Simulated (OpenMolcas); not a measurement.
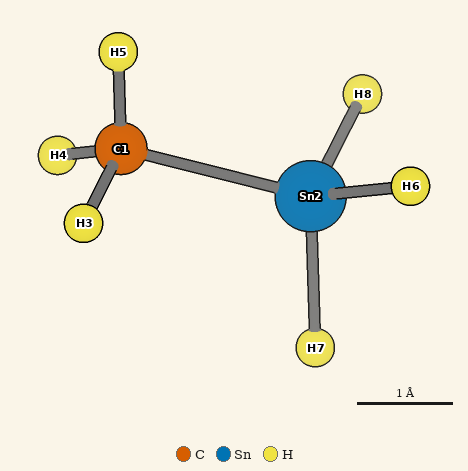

*The input geometry (ball-and-stick view, seen at a tilt; atoms are numbered from 1 in the order of the input). Sticks mark near contacts.*

Bond lengths as drawn: C–H 1.09 to 1.25 Å, C–Sn 2.14 Å and H–Sn 1.71 Å.

Run report: CH6Sn, single-point calculation (part 1 of 2)

CH6Sn, computed with CASPT2/def2-SVP (OpenMolcas 26.06).

A bond length was changed on purpose from its optimised value.

**What the program printed**
```
--- Start Module: gateway ---

                                              &GATEWAY

                       available to each process: 1.9 GB of memory, 1 thread

 Basis Set     1 Label: C.DEF2-SVP
 Basis set is read from library:.
 basistype.tbl is not found

 Basis Set     2 Label: SN.DEF2-SVP
 Basis set is read from library:.
 basistype.tbl is not found

 Basis Set     3 Label: H.DEF2-SVP
 Basis set is read from library:.
 basistype.tbl is not found

++    Symmetry information:
      ---------------------

                    Character Table for C1

                             E
                    a        1  x, y, xy, Rz, z, xz, Ry, yz, Rx, I
--

++    Basis set information:
      ----------------------

      Basis set label: C.DEF2-SVP.........

      Electronic valence basis set:
      ------------------
      Associated Effective Charge   6.000000 au
      Associated Actual Charge      6.000000 au
      Nuclear Model: Point charge

      Shell  nPrim  nBasis  Cartesian Spherical Contaminant
         s       7       3        X
         p       4       2        X
         d       1       1                 X

      Basis set label: SN.DEF2-SVP....ECP.....

      Electronic valence basis set:
      ------------------
      Associated Effective Charge  22.000000 au
      Associated Actual Charge     50.000000 au
      Nuclear Model: Point charge

      Shell  nPrim  nBasis  Cartesian Spherical Contaminant
         s      10       4        X
         p       7       4        X
         d       6       2                 X

      Pseudo Potential specification:
      =======================================

      Number of Core Electrons:  28

      Potential  nTerms
           H       2
         s-H       4
         p-H       6
         d-H       6

      Effective Core Potential specification:
      =======================================

      Basis set label: H.DEF2-SVP.........

      Electronic valence basis set:
      ------------------
      Associated Effective Charge   1.000000 au
      Associated Actual Charge      1.000000 au
      Nuclear Model: Point charge

      Shell  nPrim  nBasis  Cartesian Spherical Contaminant
         s       4       2        X
         p       1       1        X
--

++    Molecular structure info:
      -------------------------

                    ************************************************
                    **** Cartesian Coordinates / bohr, angstrom ****
                    ************************************************

     Center  Label                x              y              z                     x              y              z
        1      C1               2.009903       0.620490       0.085329              1.063595       0.328349       0.045154
        2      SN2             -1.795816      -0.695705       0.449479             -0.950305      -0.368151       0.237854
        3      H3               2.457589       1.186181      -2.170917              1.300500       0.627700      -1.148800
        4      H4               3.322885      -0.850851       0.679837              1.758395      -0.450251       0.359754
        5      H5               2.293551       2.286850       1.262439              1.213695       1.210149       0.668054
        6      H6              -3.860531       1.602013      -0.494628             -2.042905       0.847749      -0.261746
        7      H7              -2.244248      -3.317322      -1.383366             -1.187605      -1.755451      -0.732046
        8      H8              -2.418103      -1.456130       3.526520             -1.279605      -0.770551       1.866154

                    ***************************************
                    *    InterNuclear Distances / bohr    *
                    ***************************************

               1 C1            2 SN2           3 H3            4 H4            5 H5            6 H6
    1 C1       0.000000
    2 SN2      4.043325        0.000000
    3 H3       2.368771        5.338485        0.000000
    4 H4       2.059661        5.126230        3.609021        0.000000
    5 H5       2.059806        5.126350        3.609199        3.353226        0.000000
    6 H6       5.980112        3.230154        6.549924        7.680975        6.436537        0.000000
    7 H7       5.980069        3.230060        6.558128        6.429094        7.681058        5.253768
    8 H8       5.980083        3.230119        7.950784        6.436530        6.429281        5.253806

               7 H7            8 H8
    7 H7       0.000000
    8 H8       5.253689        0.000000

                    *******************************************
                    *    InterNuclear Distances / angstrom    *
                    *******************************************

               1 C1            2 SN2           3 H3            4 H4            5 H5            6 H6
    1 C1       0.000000
    2 SN2      2.139635        0.000000
    3 H3       1.253500        2.825005        0.000000
    4 H4       1.089926        2.712684        1.909812        0.000000
    5 H5       1.090003        2.712747        1.909906        1.774451        0.000000
    6 H6       3.164539        1.709324        3.466070        4.064597        3.406069        0.000000
    7 H7       3.164516        1.709274        3.470412        3.402130        4.064641        2.780175
    8 H8       3.164523        1.709305        4.207374        3.406065        3.402229        2.780194

               7 H7            8 H8
    7 H7       0.000000
    8 H8       2.780132        0.000000

                    **************************************
                    *    Valence Bond Angles / degree    *
                    **************************************
                          Atom centers                 Phi
                      3 H3       1 C1       4 H4       108.97
                      3 H3       1 C1       5 H5       108.97
                      4 H4       1 C1       5 H5       108.98
--

            Nuclear Potential Energy             79.88881838 au

--- Stop Module: gateway /rc=_RC_ALL_IS_WELL_ ---

--- Start Module: seward ---

                                              &SEWARD

                       available to each process: 1.9 GB of memory, 1 thread

               SEWARD will generate:
                  Multipole Moment integrals up to order  2
                  Kinetic Energy integrals
                  Nuclear Attraction integrals (point charge)
                  One-Electron Hamiltonian integrals modified with ECP contributions
                  Velocity integrals
                  Pseudo Potential integrals
                  Orbital angular momentum around ( -1.3893  -0.5547   0.4085 )
                  Velocity quadrupole around ( -1.3893  -0.5547   0.4085 )
                  Two-Electron Repulsion integrals

                   Integrals are discarded if absolute value <: 1.00E-14
                   Integral cutoff threshold is set to       <: 1.00E-16

            Nuclear Potential Energy             79.88881838 au

      Basis set specifications :
      Symmetry species         a
      Basis functions           70

--- Stop Module: seward /rc=_RC_ALL_IS_WELL_ ---
--- Module seward spent 1 second ---

--- Start Module: rasscf ---

                                              &RASSCF

                       available to each process: 1.9 GB of memory, 1 thread

      Header of the ONEINT file:
      --------------------------

      OrdInt status: non-squared

      Cartesian coordinates in angstrom:
      -----------------------------------------------------
      No.  Label        X            Y            Z
      -----------------------------------------------------
       1   C1         1.06359500   0.32834900   0.04515400
       2   SN2       -0.95030500  -0.36815100   0.23785400
       3   H3         1.30050000   0.62770000  -1.14880000
       4   H4         1.75839500  -0.45025100   0.35975400
       5   H5         1.21369500   1.21014900   0.66805400
       6   H6        -2.04290500   0.84774900  -0.26174600
       7   H7        -1.18760500  -1.75545100  -0.73204600
       8   H8        -1.27960500  -0.77055100   1.86615400
      -----------------------------------------------------
      Nuclear repulsion energy =   79.88881838

++    Wave function specifications:
      -----------------------------

      Number of closed shell electrons          30
      Number of electrons in active shells       4
      Max number of holes in RAS1 space          0
      Max nr of electrons in RAS3 space          0
      Number of inactive orbitals               15
      Number of active orbitals                  4
      Number of secondary orbitals              51
      Spin quantum number                      0.0
      State symmetry                             1
--

++    Orbital specifications:
      -----------------------

      Symmetry species                           1
                                                 a
      Frozen orbitals                            0
      Inactive orbitals                         15
      Active orbitals                            4
      RAS1 orbitals                              0
      RAS2 orbitals                              4
      RAS3 orbitals                              0
      Secondary orbitals                        51
      Deleted orbitals                           0
      Number of basis functions                 70
--

++    CI expansion specifications:
      ----------------------------

      Number of CSFs                            20
      Number of spin combinations               21
      Number of determinants                    36
      Number of root(s) required                 1
      Root chosen for geometry opt.              1
      CI root used                               1

      highest root included in the CI            1
      max. size of the explicit Hamiltonian     20
--

++    Optimization specifications:
      ----------------------------

      RASSCF algorithm: Conventional
      Maximum number of macro iterations       200
      Maximum number of SX iterations          100
      Threshold for RASSCF energy            1.000E-08
      Threshold for max MO rotation          1.000E-01
      Threshold for max BLB element          1.000E-04
      Level shift parameter                  5.000E-01
      Make Quasi-Newton update
--

      The MO-coefficients are taken from the file:
      step2.RasOrb
      Title: RASSCF average (pseudo-natural) orbitals

      Total molecular charge    0.00

      ************************************************************************************************************************
      *                                            Wave function control section                                             *
      ************************************************************************************************************************

                                         RASSCF iterations: Energy and convergence statistics
                                         ----------------------------------------------------

          iter iter root      energy       change     param      element    value   shift minimum  type update hh:mm:ss
 Nr of preliminary CI iterations:   1
        1   1    4    1  -254.66068125    0.00E+00   2.04E-05   17  52 1 -2.83E-06   0.00   0.00    SX    NO    0:00:00
        2   1    3    1  -254.66068125   -2.24E-10  -1.58E-05   17  37 1 -1.22E-06   0.00   0.00    SX    NO    0:00:00
        3   1    3    1  -254.66068125   -9.27E-11  -1.24E-05   17  37 1 -7.21E-07   0.00   0.00    SX    NO    0:00:00
        4   1    3    1  -254.66068125   -5.43E-11  -9.96E-06   17  37 1 -4.51E-07   0.00   0.00    SX    NO    0:00:00
      Convergence after  4 iterations
        5   1    3    1  -254.66068125   -3.40E-11  -9.96E-06   14  17 1 -3.35E-07   0.00   0.00    SX    NO    0:00:00

      ************************************************************************************************************************
                                                      Wave function printout:
                       occupation of active orbitals, and spin coupling of open shells (u,d: Spin up or down)
      ************************************************************************************************************************

      Note: transformation to natural orbitals
      has been made, which may change the order of the CSFs.

      printout of CI-coefficients larger than  0.05 for root  1
      energy=    -254.660681
      conf/sym  1111     Coeff  Weight
             1  2200  -0.98750 0.97515
             6  2020   0.07437 0.00553
             8  2002   0.05517 0.00304
            10  udud  -0.10468 0.01096
            12  0220   0.06218 0.00387

      Natural orbitals and occupation numbers for root  1
      sym 1:   1.978508   1.971495   0.030157   0.019839

      ************************************************************************************************************************
      *                                                    Final results                                                     *
      ************************************************************************************************************************

++    Final optimization conditions:
      ------------------------------
```

The OpenMolcas run behind this (8 atoms in its input) took 3.3 s (wall time) on one thread of Intel Xeon 6975P-C (Granite Rapids). Launch command: `pymolcas step4.inp > step4.log`. The host was shared, so the time is rough.
